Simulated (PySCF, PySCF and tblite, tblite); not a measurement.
# 3-methyl-2-thiophenecarboxylic acid (C6H6O2S): a path driven as rotation about a bond, and NMR exchange, part 2 of 2

PySCF and tblite. Atoms count from 0.

## 7. Shieldings, saddle of leg 1: PBE0/pcSseg-1

Job settings and geometry (Å):

```
{"job": {"kind": "nmr", "xc": "PBE0", "basis": "pcSseg-1", "pop": false}, "charge": 0, "multiplicity": 1}
C     -0.529237    -1.751202     0.629189
C     -0.545589    -0.335263     0.172918
C     -1.735097     0.400216    -0.025711
C     -1.515276     1.674613    -0.448644
S      0.146451     2.034957    -0.618058
C      0.571194     0.423964    -0.114590
C      1.977229     0.073585    -0.033501
O      2.413248    -0.995282     0.301181
O      2.817618     1.128448    -0.327305
H     -1.125177    -1.855954     1.534676
H     -0.969470    -2.390445    -0.136169
H      0.486726    -2.079660     0.822589
H     -2.715183    -0.009631     0.143048
H     -2.243763     2.429706    -0.670385
H      2.956578     1.230473    -1.272548
```

Log:

```text
coarse grid: 14032 points
cycle   1  E = -780.0014777154  dE =  1.833e+00  |g| = 9.691e-01  |ddm| = 4.032e+00
cycle   2  E = -779.5516489823  dE =  4.498e-01  |g| = 1.806e+00  |ddm| = 2.802e+00
cycle   3  E = -780.1649778596  dE = -6.133e-01  |g| = 3.011e-01  |ddm| = 2.220e+00
cycle   4  E = -780.1816046754  dE = -1.663e-02  |g| = 8.629e-02  |ddm| = 3.231e-01
cycle   5  E = -780.1827708709  dE = -1.166e-03  |g| = 2.218e-02  |ddm| = 8.080e-02
cycle   6  E = -780.1828778701  dE = -1.070e-04  |g| = 7.223e-03  |ddm| = 2.830e-02
cycle   7  E = -780.1828880133  dE = -1.014e-05  |g| = 2.644e-03  |ddm| = 7.493e-03
cycle   8  E = -780.1828895952  dE = -1.582e-06  |g| = 8.199e-04  |ddm| = 3.116e-03
final grid: 133648 points
cycle   9  E = -780.2591848544  dE = -1.314e-05  |g| = 1.435e-02  |ddm| = 3.989e-02
cycle  10  E = -780.2590867615  dE =  9.809e-05  |g| = 2.542e-02  |ddm| = 3.837e-02
cycle  11  E = -780.2592281497  dE = -1.414e-04  |g| = 2.579e-03  |ddm| = 2.679e-02
cycle  12  E = -780.2592294195  dE = -1.270e-06  |g| = 4.389e-04  |ddm| = 2.377e-03
cycle  13  E = -780.2592294554  dE = -3.587e-08  |g| = 1.981e-04  |ddm| = 7.037e-04
cycle  14  E = -780.2592294632  dE = -7.816e-09  |g| = 5.934e-05  |ddm| = 2.066e-04
cycle  15  E = -780.2592294639  dE = -6.958e-10  |g| = 2.139e-05  |ddm| = 6.662e-05
converged SCF energy = -780.2592294639

GIAO shielding tensors (ppm)
atom      isotropic    diamagn.    paramagn.     s11        s22        s33       span
  0 C      170.987     245.827     -74.840    152.037    173.165    187.759     35.722
  1 C       29.845     257.510    -227.665    -45.401    -13.957    148.893    194.295
  2 C       49.991     251.637    -201.646    -25.840     39.786    136.028    161.868
  3 C       45.333     262.424    -217.092    -50.597     36.061    150.534    201.131
  4 S      261.104    1057.400    -796.296    138.385    260.318    384.609    246.224
  5 C       49.552     265.717    -216.165    -10.277     51.249    107.685    117.961
  6 C       17.994     243.527    -225.533    -87.344     67.158     74.167    161.511
  7 O     -149.903     403.844    -553.746   -443.903   -299.120    293.315    737.218
  8 O      171.488     392.752    -221.264     95.146    156.959    262.360    167.213
  9 H       29.355      28.400       0.955     24.476     27.760     35.830     11.354
 10 H       29.387      28.441       0.946     25.127     27.092     35.943     10.816
 11 H       27.200      29.759      -2.560     19.881     28.465     33.252     13.372
 12 H       24.563      32.110      -7.547     21.219     25.160     27.311      6.092
 13 H       24.389      30.884      -6.496     21.753     24.264     27.149      5.396
 14 H       27.790      31.050      -3.260     21.936     24.695     36.739     14.803
```

Wall time 41 s (1 thread of Arm Neoverse N1, shared host); peak memory 0.91 GiB.

This run: HOMO -7.33 eV, LUMO -1.82 eV; dipole 3.77 D.

## 8. Shieldings, end: PBE0/pcSseg-1

Job settings and geometry (Å):

```
{"job": {"kind": "nmr", "xc": "PBE0", "basis": "pcSseg-1", "pop": false}, "charge": 0, "multiplicity": 1}
C     -0.514803    -1.740325     0.619883
C     -0.511823    -0.339526     0.120466
C     -1.702605     0.390887    -0.110914
C     -1.486413     1.655662    -0.552676
S      0.179163     2.011330    -0.708477
C      0.610839     0.408685    -0.159907
C      2.013397    -0.009913    -0.061474
O      2.353454    -1.089738     0.347606
O      2.937810     0.883066    -0.463446
H     -0.608302    -1.739870     1.706064
H     -1.360765    -2.284532     0.205479
H      0.414777    -2.240099     0.366019
H     -2.683601    -0.020204     0.048364
H     -2.206331     2.410968    -0.799426
H      2.556554     1.713912    -0.776729
```

Log:

```text
coarse grid: 14032 points
cycle   1  E = -780.0062043323  dE =  1.860e+00  |g| = 9.735e-01  |ddm| = 3.987e+00
cycle   2  E = -779.4823378819  dE =  5.239e-01  |g| = 1.893e+00  |ddm| = 3.201e+00
cycle   3  E = -780.1713298054  dE = -6.890e-01  |g| = 3.196e-01  |ddm| = 2.599e+00
cycle   4  E = -780.1896656744  dE = -1.834e-02  |g| = 9.811e-02  |ddm| = 3.414e-01
cycle   5  E = -780.1911598647  dE = -1.494e-03  |g| = 2.624e-02  |ddm| = 8.976e-02
cycle   6  E = -780.1913127588  dE = -1.529e-04  |g| = 8.065e-03  |ddm| = 3.351e-02
cycle   7  E = -780.1913252082  dE = -1.245e-05  |g| = 3.072e-03  |ddm| = 9.375e-03
cycle   8  E = -780.1913273720  dE = -2.164e-06  |g| = 9.482e-04  |ddm| = 3.565e-03
final grid: 133648 points
cycle   9  E = -780.2669181154  dE = -1.376e-05  |g| = 1.433e-02  |ddm| = 3.946e-02
cycle  10  E = -780.2668298396  dE =  8.828e-05  |g| = 2.450e-02  |ddm| = 3.746e-02
cycle  11  E = -780.2669614906  dE = -1.317e-04  |g| = 2.369e-03  |ddm| = 2.586e-02
cycle  12  E = -780.2669625732  dE = -1.083e-06  |g| = 4.362e-04  |ddm| = 2.220e-03
cycle  13  E = -780.2669626076  dE = -3.444e-08  |g| = 1.802e-04  |ddm| = 6.302e-04
cycle  14  E = -780.2669626138  dE = -6.183e-09  |g| = 6.136e-05  |ddm| = 1.877e-04
cycle  15  E = -780.2669626145  dE = -7.462e-10  |g| = 2.168e-05  |ddm| = 7.051e-05
converged SCF energy = -780.2669626145

GIAO shielding tensors (ppm)
atom      isotropic    diamagn.    paramagn.     s11        s22        s33       span
  0 C      169.398     245.594     -76.196    152.441    170.023    185.729     33.287
  1 C       29.393     257.760    -228.367    -46.656    -11.000    145.835    192.491
  2 C       49.046     252.033    -202.987    -27.159     40.665    133.632    160.790
  3 C       51.508     261.547    -210.039    -39.725     46.211    148.038    187.763
  4 S      289.224    1059.326    -770.101    169.493    309.317    388.863    219.369
  5 C       52.499     268.823    -216.325    -11.508     55.965    113.039    124.547
  6 C       22.982     244.922    -221.939    -73.574     67.787     74.734    148.308
  7 O      -83.241     404.090    -487.331   -360.221   -203.239    313.736    673.957
  8 O      133.437     389.447    -256.009     -8.760    170.951    238.122    246.882
  9 H       29.291      28.404       0.887     25.860     26.062     35.950     10.090
 10 H       29.418      28.901       0.517     24.025     28.532     35.696     11.671
 11 H       27.301      29.638      -2.337     20.410     28.649     32.844     12.434
 12 H       24.576      32.207      -7.631     21.207     25.129     27.392      6.185
 13 H       24.556      30.822      -6.265     21.501     24.629     27.538      6.038
 14 H       25.001      33.147      -8.147     17.073     28.104     29.825     12.751
```

It took 41 s on 1 thread of Arm Neoverse N1, shared host; peak memory 0.91 GiB.

In short: HOMO -7.44 eV, LUMO -1.73 eV; dipole 4.68 D.

## 9. Barriers, rates and exchange

Job settings and geometry (Å):

```
{"job": {"smiles": "Cc1ccsc1C(=O)O", "charge": 0, "mult": 1, "motion": "rotation", "what": "ester", "atoms": [6, 8], "drives": [{"terms": [["t", [5, 6, 8, 14], 0.5], ["t", [7, 6, 8, 14], 0.5]], "by": 180, "n": 12}], "study": "path", "level": {"kind": "nmr", "xc": "PBE0", "basis": "pcSseg-1"}, "fields": [400, 500, 900], "first": 3, "seed": 847, "kind": "path"}, "charge": 0, "multiplicity": 1}
C     -0.502138    -1.725073     0.607087
C     -0.577183    -0.314259     0.137846
C     -1.796111     0.383267    -0.019279
C     -1.630392     1.660711    -0.455494
S      0.013752     2.067476    -0.694383
C      0.501892     0.477353    -0.193497
C      1.916270     0.151612    -0.171578
O      2.400754    -0.907357     0.153269
O      2.677434     1.190357    -0.566316
H     -0.943096    -1.807996     1.599911
H     -1.067764    -2.369797    -0.064570
H      0.528752    -2.061178     0.643898
H     -2.755444    -0.056700     0.187648
H     -2.389495     2.392278    -0.651574
H      3.613522     0.940765    -0.539927
```

Log:

```text
stationary points (kcal/mol above the start)
  n  kind          group   xTB      DFT    lowest mode
  0  minimum      Cs       0.00     0.00      51.8
  1  saddle       C1      12.15    11.94    -545.5
  2  minimum      C1       5.95     7.03     -26.5

GFN2-xTB energies: T/K, barrier G, reaction G (kcal/mol), k forward, k back (1/s)
 150.00    11.04     5.64   0.000507    4.2e+04
 200.00    11.03     5.62       7.37   5.08e+06
 250.00    11.02     5.59   2.41e+03   9.34e+07
 298.15    11.02     5.57   1.04e+05   6.24e+08
 350.00    11.03     5.54    1.9e+06   2.72e+09
 400.00    11.04     5.51   1.55e+07   7.88e+09
 500.00    11.09     5.44   2.97e+08   3.54e+10

PBE0/pcSseg-1 + D3(BJ) energies: T/K, barrier G, reaction G (kcal/mol), k forward, k back (1/s)
 150.00    10.83     6.71    0.00103   3.11e+06
 200.00    10.82     6.69       12.5   1.28e+08
 250.00    10.81     6.67   3.69e+03   1.24e+09
 298.15    10.81     6.64   1.48e+05   5.45e+09
 350.00    10.82     6.61   2.57e+06   1.72e+10
 400.00    10.83     6.58   2.02e+07   3.97e+10
 500.00    10.88     6.51   3.67e+08   1.29e+11
```

Barriers by level (kcal/mol; entropies in cal/(mol K)). Zero-point and thermal terms come from xTB in every row. ΔG‡ leaves symmetry out; the rate counts equivalent paths (a factor of 2); effective ΔG‡, where given, is the barrier that would give that rate by Eyring's equation alone:

| level | ΔE‡ | with zero-point | ΔH‡ | ΔS‡ | ΔG‡ (298 K) | ΔE of reaction | k at 298 K (1/s) | effective ΔG‡ |
| --- | --- | --- | --- | --- | --- | --- | --- | --- |
| GFN2-xTB | 12.15 | 11.08 | 11.02 | 0.0 | 11.02 | 5.95 | 1e+05 | 10.61 |
| PBE0/pcSseg-1 + D3(BJ) | 11.94 | 10.87 | 10.80 | 0.0 | 10.81 | 7.03 | 1.5e+05 | 10.40 |

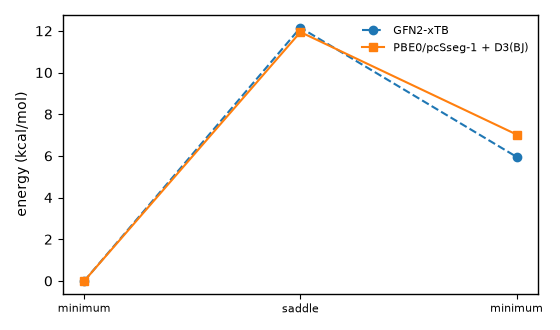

The xTB stationary points, at both levels.

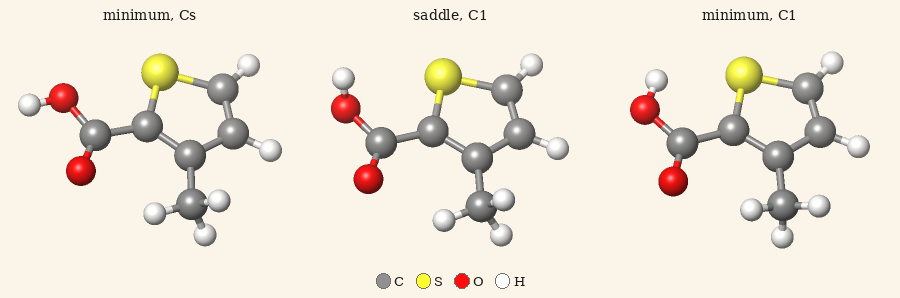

The stationary points in order.

Sites that the driver pairs across this motion, and where their lines would merge (no couplings; faster rotations or exchange between molecules can average them sooner):

| nucleus | sites: shielding (ppm) | proton frequency (MHz) | spread (Hz) | coalescence (K) | lines at 298 K |
| --- | --- | --- | --- | --- | --- |
| 17O | O7: -61.9; O7 (end): -83.2 | 900 | 2603 | not given | – |
| 13C | C3: 45.5; C3 (end): 51.5 | 900 | 1371 | not given | – |
| 13C | C5: 56.1; C5 (end): 52.5 | 900 | 825 | not given | – |
| 13C | C6: 19.6; C6 (end): 23.0 | 900 | 761 | not given | – |
| 1H | H14: 25.77; H14 (end): 25.00 | 900 | 696 | not given | – |
| 17O | O8: 128.5; O8 (end): 133.4 | 900 | 603 | not given | – |
| 13C | C2: 51.2; C2 (end): 49.0 | 900 | 487 | not given | – |
| 13C | C0: 171.4; C0 (end): 169.4 | 900 | 457 | not given | – |

A dash: the driver gave no coalescence for this row (it judged the minor form too scarce).

Rows that set an atom against itself at the end compare its shielding in the two forms.

Lines of quadrupolar nuclei are broad, so their coalescence could hardly be seen.

## 10. What came out

The summary covers parts 1 to 2.

| quantity | value |
| --- | --- |
| barrier (PBE0/pcSseg-1 + D3(BJ)) | ΔE‡ 11.9, ΔG‡(298 K) 10.8 kcal/mol |
| barrier (GFN2-xTB) | ΔE‡ 12.2 kcal/mol |
| rate at 298 K | 1.5e+05 s⁻¹ |
| end of the path | 7.0 kcal/mol from the start |

What this shows: DFT puts the top 11.9 kcal/mol above the start (xTB: 12.2); the rate from the DFT barrier is 1.5e+05 s⁻¹ at 298 K. An error of 1.4 kcal/mol changes that rate tenfold. A minimum keeps an imaginary mode.
